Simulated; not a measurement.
# Band extrema and thermoelectric coefficients of AlGaAs2 ([001] superlattice of 4 + 4 monolayers, cell built by hand)

Wanted: the gap, valleys, effective masses and constant-relaxation-time transport of AlGaAs2 ([001] superlattice of 4 + 4 monolayers, cell built by hand).

Program: an electronic-structure code. Level of theory: DFT r2SCAN, scalar-relativistic, plane waves, PAW; PAW set soft_1. Results are calculated unless marked as measured.

The structure was built from a prototype and need not be the compound's stable phase.

## (1) The starting structure

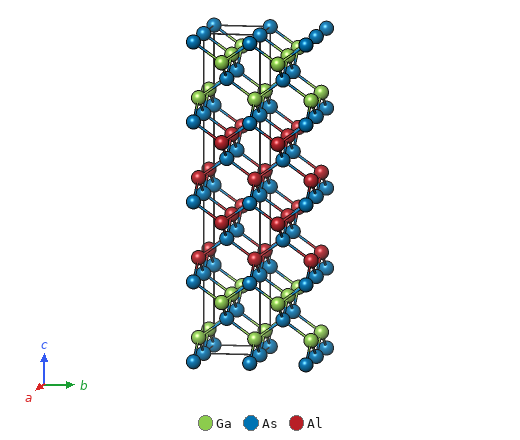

The starting structure, seen slightly off an axis (gallium green, arsenic blue, aluminium red). 2×2×1 cells are drawn. Some periodic images of atoms are drawn too.

## (2) A first look on a coarse mesh

A cheap first run: it tells metal from semiconductor and sets the mesh and the occupations of what follows.

input.yaml reads:

```yaml
crystal:
  lattice:
    - [4.000103, 0.0, 0.0]
    - [0.0, 4.000103, 0.0]
    - [0.0, 0.0, 22.628]
  atoms:
    - { symbol: Ga, position: [0.5, 0.0, 0.8125] }
    - { symbol: As, position: [0.5, 0.5, 0.875] }
    - { symbol: Ga, position: [0.0, 0.5, 0.9375] }
    - { symbol: As, position: [0.0, 0.0, 0.0] }
    - { symbol: Ga, position: [0.5, 0.0, 0.0625] }
    - { symbol: As, position: [0.5, 0.5, 0.125] }
    - { symbol: Ga, position: [0.0, 0.5, 0.1875] }
    - { symbol: As, position: [0.0, 0.0, 0.25] }
    - { symbol: Al, position: [0.5, 0.0, 0.3125] }
    - { symbol: As, position: [0.5, 0.5, 0.375] }
    - { symbol: Al, position: [0.0, 0.5, 0.4375] }
    - { symbol: As, position: [0.0, 0.0, 0.5] }
    - { symbol: Al, position: [0.5, 0.0, 0.5625] }
    - { symbol: As, position: [0.5, 0.5, 0.625] }
    - { symbol: Al, position: [0.0, 0.5, 0.6875] }
    - { symbol: As, position: [0.0, 0.0, 0.75] }
kpoints:
  mp_grid: { grid: [4, 4, 1] }
hamiltonian:
  xc: r2scan
  pseudopotentials: { kind: paw, paw: { folder: soft_1 } }
scf:
  occupations: { method: gaussian, width: 0.1 }
output:
  forces: true
  stress: true
  eigenvalues: true
```

On the command line:

```sh
$ dft run input.yaml --threads 4 --pin off --max-ram 10240MiB --backend cpu --events-out ev --progress --plain --runs-dir out
```

Numbers of over 12 decimals in the logs are rounded to 6 here.

Output:

```text
Engine: dft, x86_64-unknown-linux-gnu
Pseudopotentials: kind: paw
Pseudopotential: Ga, paw, valence charge 13, recommended cutoff 500 eV (meta_gga), soft_1/Ga.paw
Pseudopotential: As, paw, valence charge 15, recommended cutoff 500 eV (meta_gga), soft_1/As.paw
Pseudopotential: Al, paw, valence charge 3, recommended cutoff 500 eV (meta_gga), soft_1/Al.paw
Functional definition: r2SCAN
  parameter k0 = 0.174
  parameter k1 = 0.065
  parameter a1 = 4.9479
  exchange = r2scan_x(k0 = k0, k1 = k1, a1 = a1)
  correlation = r2scan_c
Crystal: 16 atoms, lattice volume = 362.067 Å³
Basis set: ecut = 500 eV, 9259 PW (Γ), exchange–correlation on 120×120×720 points (64 copies of the dense FFT grid, shifted against one another)
Bands: 111, of which v1, the nominal top of the filled ones, is band 92 counted from 1 (91 counted from 0)
Symmetry: 8 space group operations
Space group: P-4m2 (ITA 115), of the structure as read, at distance tolerance 7.1e-5 Å
k-points: 6 of 16
Non-local potential: Ga, projectors of the file, l = 0: 2, l = 1: 2, l = 2: 3, l = 3: 1
Non-local potential: As, projectors of the file, l = 0: 2, l = 1: 2, l = 2: 3, l = 3: 1
Non-local potential: Al, projectors of the file, l = 0: 2, l = 1: 2, l = 2: 1
PAW form: soft (Blöchl's): semilocal exchange-correlation on the pseudo side does not see the compensation charge
PAW frozen core: Ga, regenerated for the run's functional (the file was generated under x = pbe(κ = 0.804, μ = 0.219515), c = pbe(β = 0.066725))
PAW frozen core: As, regenerated for the run's functional (the file was generated under x = pbe(κ = 0.804, μ = 0.219515), c = pbe(β = 0.066725))
PAW frozen core: Al, regenerated for the run's functional (the file was generated under x = pbe(κ = 0.804, μ = 0.219515), c = pbe(β = 0.066725))
PAW one-centre angular grid: Ga, 590 points (default); XC on 160 Gauss nodes
PAW one-centre angular grid: As, 590 points (default); XC on 160 Gauss nodes
PAW one-centre angular grid: Al, 302 points (default); XC on 160 Gauss nodes
Initial density: superposition of atomic densities (chi_scale 0.1, normalization cell, long waves kept (reshape's long-wave potential 0.74 eV rms))
Initial wavefunctions: pseudopotential atomic-orbital guess
Functional: x = r2scan, c = r2scan; τ floored in thin density (d = 2e-4 eV/Å³)
SCF iter   1: F=—  HF=-56248.186699 eV  |F-HF|=—  |Δ(HF+E_count)|=         —  Δρ=4.62e-2  dr2=7.97e0  dr2_τ=6.94e-2  ethr=3.10e-3  ⟨swp⟩=6.3  Hψ=2582  notcnv=0  defer=2
preconditioner: auto → Resta (q_TF=auto, 2.437 Å⁻¹)  ε∞=3.1  [insulator: Δε(μ)=1.078 eV  Ē_g=13.766 eV  σ=0.100 eV  W_gap=1.00  n_scr=96 (ndim 8)  ℏωp=19.9 eV  f_vac=0.000  D(μ)=0.00/eV (n_scr^D=0)  ε∞_Penn≈3.1]
SCF iter   2: F=—  HF=-56247.735708 eV  |F-HF|=—  |Δ(HF+E_count)|=   4.51e-1  Δρ=2.57e-2  dr2=2.08e0  dr2_τ=1.18e-2  ethr=3.10e-3  ⟨swp⟩=2.7  Hψ=840  notcnv=0  defer=71
SCF iter   3: F=—  HF=-56247.741091 eV  |F-HF|=—  |Δ(HF+E_count)|=   5.38e-3  Δρ=1.15e-2  dr2=6.87e-1  dr2_τ=3.10e-3  ethr=1.13e-3  ⟨swp⟩=2.3  Hψ=806  notcnv=0  defer=64
automatic band count: iteration 3 solves 109 bands in place of 111: the levels show a gap, and the empty bands left out lie too high to hold charge; the band table lists the bands solved (type scf.n_extra_bands for more)
SCF iter   4: F=—  HF=-56247.738402 eV  |F-HF|=—  |Δ(HF+E_count)|=   2.69e-3  Δρ=1.70e-3  dr2=1.69e-2  dr2_τ=1.47e-4  ethr=3.74e-4  ⟨swp⟩=3.2  Hψ=873  notcnv=0  defer=41
automatic band count: iteration 4 solves 106 bands in place of 109: the levels show a gap, and the empty bands left out lie too high to hold charge; the band table lists the bands solved (type scf.n_extra_bands for more)
SCF iter   5: F=—  HF=-56247.740892 eV  |F-HF|=—  |Δ(HF+E_count)|=   2.49e-3  Δρ=1.11e-3  dr2=5.61e-3  dr2_τ=4.39e-5  ethr=9.19e-6  ⟨swp⟩=2.0  Hψ=1268  notcnv=0  defer=41
SCF iter   6: F=—  HF=-56247.738986 eV  |F-HF|=—  |Δ(HF+E_count)|=   1.91e-3  Δρ=3.59e-4  dr2=9.69e-4  dr2_τ=5.99e-6  ethr=3.05e-6  ⟨swp⟩=2.0  Hψ=1057  notcnv=0  defer=41
SCF iter   7: F=—  HF=-56247.738642 eV  |F-HF|=—  |Δ(HF+E_count)|=   3.44e-4  Δρ=1.23e-4  dr2=6.97e-5  dr2_τ=6.05e-7  ethr=5.27e-7  ⟨swp⟩=2.0  Hψ=1057  notcnv=0  defer=41
SCF iter   8: F=—  HF=-56247.738575 eV  |F-HF|=—  |Δ(HF+E_count)|=   6.74e-5  Δρ=3.94e-5  dr2=4.67e-6  dr2_τ=6.31e-8  ethr=3.79e-8  ⟨swp⟩=2.0  Hψ=1128  notcnv=0  defer=41
SCF iter   9: F=—  HF=-56247.738577 eV  |F-HF|=—  |Δ(HF+E_count)|=   2.45e-6  Δρ=9.36e-6  dr2=6.69e-7  dr2_τ=5.91e-9  ethr=2.54e-9  ⟨swp⟩=2.0  Hψ=1123  notcnv=0  defer=41
SCF iter  10: F=-56247.738577 eV  HF=-56247.738577 eV  |F-HF|=4.45e-8  |Δ(HF+E_count)|=   1.46e-7  Δρ=3.68e-6  dr2=7.00e-8  dr2_τ=6.59e-10  ethr=5.43e-11  ⟨swp⟩=12.7  Hψ=3206  notcnv=0
SCF 1 converged in 10 iterations: F = -56247.738577 eV  dr2 = 7.00e-8
  greatest PAW one-centre occupation: 0.999 electrons in one spin orbital (limit 2), on the As atom at site 3 (counted from 0), in its partial waves of l = 2
SCF converged after 10 iterations
Free energy (F): -56247.738577 eV
Harris-Foulkes:  -56247.738577 eV  (|F-HF|=4.45e-8)
Internal energy: -56247.738577 eV  (E = F + TS)
E sigma→0 (E₀):  -56247.738577 eV
Fermi energy:    7.643217 eV
--- Per-component energies (eV) ---
  E_band       = -2503.846499
  E_kinetic    = 1322.789155
  E_local      = -33246.260998  (includes V_loc(G=0)·N_el)
  E_nonlocal   = -3471.031860
  E_hartree    = 18259.144931
  E_xc         = -901.735095
  E_vxc        = -985.700121  (∫ρ·V_xc dr)
  E_paw        = -26124.371660  (= ΣΔE_a)
  E_vpaw       = -2691.460367  (= ΣTr[D̂ρ^β])
  E_aug_tail   = 0.000285  (compensation charges beyond the density's cutoff)
  E_vtau       = 49.522875  (kinetic-family band-sum trace: ∫τ·v_τ [+ j·A + Jᵃ·Aᵃ] dr)
  E_ewald      = -12071.761487
  E_core_change = -14.511848  (= ΣΔE_core)
  E_smearing   = -0.000000  (= −TS)
  E_closure    = 0.000000  (closes the sum)
  Σ components = -56247.738577   (vs F -56247.738577, Δ=0.00e0)
--- Forces (eV/Å), atoms counted from 1 ---
  atom   1  Ga     0.00000000     0.00000000     0.04723054
  atom   2  As     0.00000000     0.00000000     0.00785455
  atom   3  Ga     0.00000000     0.00000000    -0.00155273
  atom   4  As     0.00000000     0.00000000    -0.00000000
  atom   5  Ga     0.00000000     0.00000000     0.00155273
  atom   6  As     0.00000000     0.00000000    -0.00785455
  atom   7  Ga     0.00000000     0.00000000    -0.04723054
  atom   8  As    -0.00000000     0.00000000     0.04943145
  atom   9  Al    -0.00000000     0.00000000    -0.04709605
  atom  10  As    -0.00000000     0.00000000    -0.00642363
  atom  11  Al    -0.00000000     0.00000000    -0.00181352
  atom  12  As    -0.00000000     0.00000000     0.00000000
  atom  13  Al    -0.00000000    -0.00000000     0.00181352
  atom  14  As    -0.00000000     0.00000000     0.00642363
  atom  15  Al    -0.00000000     0.00000000     0.04709605
  atom  16  As     0.00000000     0.00000000    -0.04943145
  max |Σ_I F_I| component: 4.82e-16 eV/Å
--- Stress (GPa, compression-positive) ---
        0.958810       0.000000       0.000000
        0.000000       0.958810       0.000000
        0.000000       0.000000       0.061665
  P = ⅓ Tr σ = 0.6598 GPa (6.598 kbar)
--- Band table (eV; the first three rows and the last of 6) ---
  k-point 0: bands = [... 88 lower, 6.2254, 6.8149, 6.8669, 6.8669, 8.4151, 8.5589, 8.7472, 8.8926, ... 10 higher]
  k-point 1: bands = [... 88 lower, 6.2123, 6.2220, 6.2302, 6.6385, 9.0872, 9.1437, 9.2805, 9.5061, ... 10 higher]
  k-point 2: bands = [... 88 lower, 5.7923, 5.8258, 5.8570, 5.8652, 8.6907, 8.7191, 9.6929, 9.7029, ... 10 higher]
  k-point 5: bands = [... 88 lower, 4.2855, 4.2895, 4.2940, 4.2940, 8.5053, 8.5372, 9.0803, 9.0803, ... 10 higher]
```

Wall time 49 s (4 threads of Intel Xeon at 2.50GHz (Skylake/Cascade Lake), shared host); peak memory 1.6 GiB; 92 s of CPU time.

Reading the cycles: dr2 is the Hartree energy of the density residual (eV), the measure of convergence; HF is the Harris–Foulkes estimate of the energy, which meets the free energy F at convergence.

A gap read on the k-mesh alone can miss the band edges.

Numbers from this step:

| Property | Result |
| --- | --- |
| free energy | -56247.7386 eV |
| pressure | 0.6598 GPa |
| energy per atom | -3515.4837 eV |
| volume per atom | 22.63 Å³/atom |
| VBM k | 0, 0, 0 |
| CBM k | 0, 0, 0 |
| gap on the ground-state mesh | 1.548 eV |
| direct gap on the ground-state mesh | 1.548 eV |

The cell starts near rest (0.7 GPa), and the mesh shows a gap of 1.55 eV.

## (3) Relaxation

Gaps and masses hang on the geometry, which is therefore relaxed at this level first.

input.yaml: that of step 2 with these lines changed.

```diff
@@ -23,3 +23,3 @@
 kpoints:
-  mp_grid: { grid: [4, 4, 1] }
+  mp_grid: { grid: [6, 6, 1] }
 hamiltonian:
@@ -28,3 +28,3 @@
 scf:
-  occupations: { method: gaussian, width: 0.1 }
+  occupations: { method: gaussian, width: 0.02 }
 output:
@@ -33 +33,10 @@
   eigenvalues: true
+  write_density: true
+  write_potential: true
+  elf: true
+  volumetric_format: npy
+relax:
+  adjacent_minimum: "off"
+  f_tol: 0.005
+  max_steps: 80
+  cell: { stress_tol: 0.05 }
```

Output:

```text
[...]
Crystal: 16 atoms, lattice volume = 362.067 Å³
Basis set: ecut = 500 eV, 9259 PW (Γ), exchange–correlation on 120×120×720 points (64 copies of the dense FFT grid, shifted against one another)
Bands: 111, of which v1, the nominal top of the filled ones, is band 92 counted from 1 (91 counted from 0)
Symmetry: 8 space group operations
[...]
k-points: 10 of 36
[...]
SCF iter   1: F=—  HF=-56248.492344 eV  |F-HF|=—  |Δ(HF+E_count)|=         —  Δρ=4.57e-2  dr2=7.82e0  dr2_τ=6.72e-2  ethr=3.10e-3  ⟨swp⟩=6.1  Hψ=4265  notcnv=0  defer=12
[...]
SCF iter  10: F=-56248.056273 eV  HF=-56248.056273 eV  |F-HF|=4.18e-8  |Δ(HF+E_count)|=   1.31e-7  Δρ=3.58e-6  dr2=6.42e-8  dr2_τ=5.75e-10  ethr=5.43e-11  ⟨swp⟩=16.9  Hψ=10909  notcnv=0
SCF 1 converged in 10 iterations: F = -56248.056273 eV  dr2 = 6.42e-8
[...]
relax step   1: F+E_penalty+E_count = -56248.05627278 eV  Δ(F+E_penalty+E_count) = +0.000e0 eV  max|allowed force component| = 4.002e-2 eV/Å  Δτ_max = 0.0000 Å  P = +0.572 GPa  Ω = 362.067 Å³  (10 SCF iters, dr2 threshold 1.00e-7 eV, accepted)
Crystal: 16 atoms, lattice volume = 364.754 Å³
Basis set: ecut = 500 eV, 9315 PW (Γ), exchange–correlation on 120×120×720 points (64 copies of the dense FFT grid, shifted against one another)
[...]
iter 1 solved again at ethr=1.53e-6 eV; its pass at ethr=3.10e-3 eV (dr2=2.82e-3 eV) is discarded
[...]
SCF iter   6: F=-56248.061367 eV  HF=-56248.061368 eV  |F-HF|=5.94e-7  |Δ(HF+E_count)|=   6.12e-7  Δρ=7.13e-6  dr2=2.88e-7  dr2_τ=3.93e-9  ethr=5.29e-10  ⟨swp⟩=12.5  Hψ=9618  notcnv=0
SCF 2 converged in 6 iterations: F = -56248.061367 eV  dr2 = 2.88e-7
relax step   2: F+E_penalty+E_count = -56248.06136712 eV  Δ(F+E_penalty+E_count) = -5.094e-3 eV  max|allowed force component| = 5.260e-3 eV/Å  Δτ_max = 0.0117 Å  P = +0.009 GPa  Ω = 364.754 Å³  energy of the carried Pulay correction = -4.447e-4 eV  (6 SCF iters, dr2 threshold 9.74e-7 eV, accepted)
Crystal: 16 atoms, lattice volume = 364.854 Å³
Basis set: ecut = 500 eV, 9299 PW (Γ), exchange–correlation on 120×120×720 points (64 copies of the dense FFT grid, shifted against one another)
[...]
SCF iter   7: F=-56248.061486 eV  HF=-56248.061486 eV  |F-HF|=1.48e-9  |Δ(HF+E_count)|=   4.72e-9  Δρ=7.13e-7  dr2=1.56e-9  dr2_τ=2.24e-11  ethr=6.01e-12  ⟨swp⟩=8.2  Hψ=6090  notcnv=0
SCF 3 converged in 7 iterations: F = -56248.061486 eV  dr2 = 1.56e-9
relax step   3: F+E_penalty+E_count = -56248.06148606 eV  Δ(F+E_penalty+E_count) = -1.189e-4 eV  max|allowed force component| = 2.162e-3 eV/Å  Δτ_max = 0.0039 Å  P = -0.010 GPa  Ω = 364.854 Å³  energy of the carried Pulay correction = -4.612e-4 eV  (7 SCF iters, dr2 threshold 1.11e-8 eV, accepted)
[...]
SCF iter   5: F=-56248.061950 eV  HF=-56248.061950 eV  |F-HF|=2.91e-11  |Δ(HF+E_count)|=  5.82e-11  Δρ=1.34e-7  dr2=4.78e-11  dr2_τ=7.46e-12  ethr=1.00e-12  ⟨swp⟩=7.5  Hψ=5070  notcnv=0
SCF 4 converged in 5 iterations: F = -56248.061950 eV  dr2 = 4.78e-11
relax step   4: F+E_penalty+E_count = -56248.06195001 eV  Δ(F+E_penalty+E_count) = -4.640e-4 eV  max|allowed force component| = 2.175e-3 eV/Å  Δτ_max = 0.0000 Å  P = -0.009 GPa  Ω = 364.854 Å³  stress off target by 2.44e-2 GPa  SCF on the basis re-selected at this cell (its energy is not comparable with the rows above)  (5 SCF iters)
basis re-selected at this cell: Δ(F+E_penalty+E_count) = -4.640e-4 eV, ΔP = +0.001 GPa vs the last step (what re-selecting the basis moved, of the pressure what is left beyond the Pulay correction that the steps carried, after the strain that the cell walked since its last selection, with what the two solves' SCF thresholds leave and, on support functions, any second-order correction that the steps lacked; it is no m [...]
SCF converged after 5 iterations
Free energy (F): -56248.061950 eV
[...]
Internal energy: -56248.061950 eV  (E = F + TS)
E sigma→0 (E₀):  -56248.061950 eV
Fermi energy:    7.525180 eV
[...]
--- Forces (eV/Å), atoms counted from 1 ---
  atom   1  Ga     0.00000000    -0.00000000     0.00001016
  atom   2  As     0.00000000    -0.00000000    -0.00017562
  atom   3  Ga     0.00000000    -0.00000000     0.00029028
  atom   4  As     0.00000000    -0.00000000    -0.00000000
  atom   5  Ga     0.00000000    -0.00000000    -0.00029028
  atom   6  As     0.00000000    -0.00000000     0.00017562
  atom   7  Ga     0.00000000    -0.00000000    -0.00001016
  atom   8  As    -0.00000000     0.00000000    -0.00217527
  atom   9  Al    -0.00000000     0.00000000    -0.00055854
  atom  10  As    -0.00000000     0.00000000     0.00044304
  atom  11  Al    -0.00000000     0.00000000    -0.00004091
  atom  12  As    -0.00000000     0.00000000     0.00000000
  atom  13  Al    -0.00000000     0.00000000     0.00004091
  atom  14  As    -0.00000000     0.00000000    -0.00044304
  atom  15  Al    -0.00000000     0.00000000     0.00055854
  atom  16  As    -0.00000000     0.00000000     0.00217527
  max |Σ_I F_I| component: 2.66e-16 eV/Å
--- Stress (GPa, compression-positive) ---
       -0.001945      -0.000000      -0.000000
       -0.000000      -0.001945      -0.000000
       -0.000000      -0.000000      -0.024435
  P = ⅓ Tr σ = -0.0094 GPa (-0.094 kbar)
--- Band table (eV; the first three rows and the last of 10) ---
  k-point 0: bands = [... 88 lower, 6.1217, 6.7168, 6.7499, 6.7499, 8.3002, 8.4374, 8.6365, 8.7707, ... 15 higher]
  k-point 1: bands = [... 88 lower, 6.1324, 6.2955, 6.3537, 6.6567, 8.8340, 9.0949, 9.1763, 9.2185, ... 15 higher]
  k-point 2: bands = [... 88 lower, 5.7370, 5.9687, 6.0432, 6.3027, 8.8436, 8.9972, 9.2385, 9.4467, ... 15 higher]
  k-point 9: bands = [... 88 lower, 4.2128, 4.2167, 4.2169, 4.2169, 8.4356, 8.4640, 8.9901, 8.9901, ... 15 higher]
--- Relaxed structure (3 steps of the walk, 3 accepted, 1 SCFs on fresh bases) ---
  F+E_penalty+E_count = -56248.06195001 eV   max|allowed force component| = 2.175e-3 eV/Å   (the final SCF, on the basis selected at the relaxed cell)
  cell:  # Å, volume = 364.8545 Å³
    - [4.013024, 0, 9.40296156300027e-19]
    - [0, 4.013024, 0]
    - [5.319118388890738e-18, 0, 22.655632]
  atoms:
    - { symbol: Ga, position: [0.5, 0, 0.812867] }
    - { symbol: As, position: [0.5, 0.5, 0.875253] }
    - { symbol: Ga, position: [0, 0.5, 0.937614] }
    - { symbol: As, position: [0, 0, 0] }
    - { symbol: Ga, position: [0.5, 0, 0.062386] }
    - { symbol: As, position: [0.5, 0.5, 0.124747] }
    - { symbol: Ga, position: [0, 0.5, 0.187133] }
    - { symbol: As, position: [0, 0, 0.249797] }
    - { symbol: Al, position: [0.5, 0, 0.312145] }
    - { symbol: As, position: [0.5, 0.5, 0.374750] }
    - { symbol: Al, position: [0, 0.5, 0.437375] }
    - { symbol: As, position: [0, 0, 0.500000] }
    - { symbol: Al, position: [0.5, 0, 0.562625] }
    - { symbol: As, position: [0.5, 0.5, 0.625250] }
    - { symbol: Al, position: [0, 0.5, 0.687855] }
    - { symbol: As, position: [0, 0, 0.750203] }
```

Run time: 4 min. Hardware: 4 threads; peak memory 1.9 GiB; 10 min of CPU time.

Relaxation path:

```tsv
step	energy less that of the first step (eV)	largest force component (eV/Å)	pressure (GPa)	volume (Å³)
1	0.0000	0.0400	0.57	362.07
2	-0.0051	0.0053	0.01	364.75
3	-0.0052	0.0022	-0.01	364.85
4*	-0.0057	0.0022	-0.01	364.85
```

Relaxation steps marked * repeat the geometry before them on a plane-wave basis chosen anew for their cell, so energy and pressure can jump there.

Forces are held to the 8 operations that the run works with; a distortion that breaks them can't arise in this run.

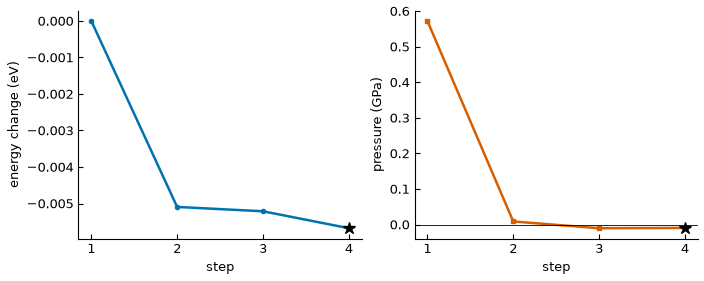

Energy and pressure along the relaxation. Stars mark steps on a basis chosen anew.

```tsv
conventional cell, symmetrised	before	after	change
a (Å)	4.000	4.013	+0.3 %
b (Å)	4.000	4.013	+0.3 %
c (Å)	22.628	22.656	+0.1 %
volume (Å³/atom)	22.63	22.80	+0.8 %
```

The relaxed structure:

```cif
data_structure
_symmetry_space_group_name_H-M 'P 1'
_symmetry_Int_Tables_number 1
_cell_length_a 4.0130
_cell_length_b 4.0130
_cell_length_c 22.6556
_cell_angle_alpha 90.000
_cell_angle_beta 90.000
_cell_angle_gamma 90.000
_cell_volume 364.85
loop_
_atom_site_label
_atom_site_type_symbol
_atom_site_fract_x
_atom_site_fract_y
_atom_site_fract_z
_atom_site_occupancy
Ga1 Ga 0.50000 0.00000 0.81287 1
As2 As 0.50000 0.50000 0.87525 1
Ga3 Ga 0.00000 0.50000 0.93761 1
As4 As 0.00000 0.00000 0.00000 1
Ga5 Ga 0.50000 0.00000 0.06239 1
As6 As 0.50000 0.50000 0.12475 1
Ga7 Ga 0.00000 0.50000 0.18713 1
As8 As 0.00000 0.00000 0.24980 1
Al9 Al 0.50000 0.00000 0.31214 1
As10 As 0.50000 0.50000 0.37475 1
Al11 Al 0.00000 0.50000 0.43738 1
As12 As 0.00000 0.00000 0.50000 1
Al13 Al 0.50000 0.00000 0.56262 1
As14 As 0.50000 0.50000 0.62525 1
Al15 Al 0.00000 0.50000 0.68786 1
As16 As 0.00000 0.00000 0.75020 1
```

Numbers from this step:

| Quantity | Value |
| --- | --- |
| free energy | -56248.0620 eV |
| pressure | -0.009442 GPa |
| energy per atom | -3515.5039 eV |
| volume per atom | 22.80 Å³/atom |
| gap on the ground-state mesh | 1.550 eV |
| direct gap on the ground-state mesh | 1.550 eV |

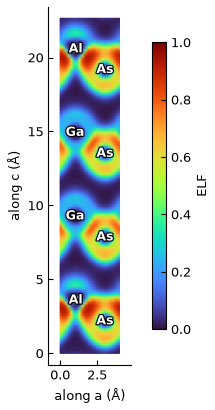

ELF in the ac plane at fractional y = 0.000, with atoms of Ga and As and Al within 0.2 Å of it. It is the smooth field of the valence electrons, not physical close to the nuclei. The map starts off the cell's origin, so that atoms lie inside it.

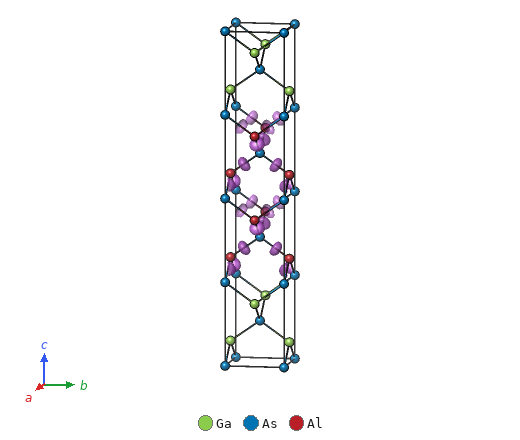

Surface of ELF = 0.85.

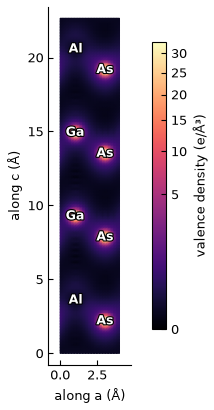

Valence density in the ac plane at fractional y = 0.000, with atoms of Ga and As and Al within 0.2 Å of it. It is the smooth field of the valence electrons, not physical close to the nuclei. The map starts off the cell's origin, so that atoms lie inside it. The colour scale is stretched toward low values.

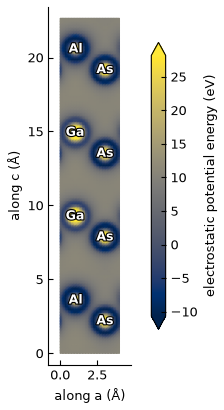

Electrostatic potential energy in the ac plane at fractional y = 0.000, with atoms of Ga and As and Al within 0.2 Å of it. With pseudopotentials it is smooth inside the atoms' cores, unlike the true potential. The map starts off the cell's origin, so that atoms lie inside it.

[end of part 1 of 3]

[Launcher and loader lines and one remark on files are left out of these logs.]

[Logs are printed without paths, hosts, clocks, repeated set-up lines and the standing remarks that a program may print on its own settings, such as how far it seeks lower states.]

[Hosts, paths, dates, database ids (printed as entryN), source tags and the programs' standing remarks are cut or masked in the printed files.]
